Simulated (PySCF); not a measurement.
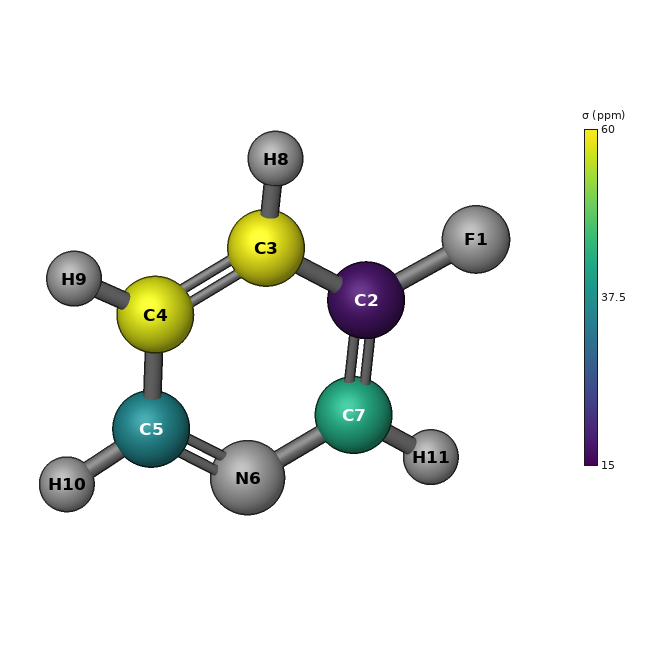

Atoms are coloured by their isotropic NMR shieldings (C only, the others grey). The computed structure is the end point of a GFN2-xTB optimisation. No frequency run is at hand to confirm it as a minimum. Properties computed with GIAO PBE0/pcSseg-1 NMR shielding, non-relativistic, gas phase (PySCF 2.14.0).

> Which C atom is the most shielded (lowest chemical shift)?

C3 (58.3 ppm).

> Which C atom is the least shielded (highest chemical shift)?

C2 (17.6 ppm).

> How wide is the range of C shifts?

40.7 ppm.

Give the isotropic NMR shieldings of the C atoms atom by atom.

| atom | σ (ppm) |
| --- | --- |
| C2 | 17.6 |
| C3 | 58.3 |
| C4 | 57.6 |
| C5 | 35.8 |
| C7 | 42.4 |

Run time: the PBE0/pcSseg-1 NMR shielding run behind this (11 atoms in its input) took 13 s (wall time) on one thread (processor not recorded).
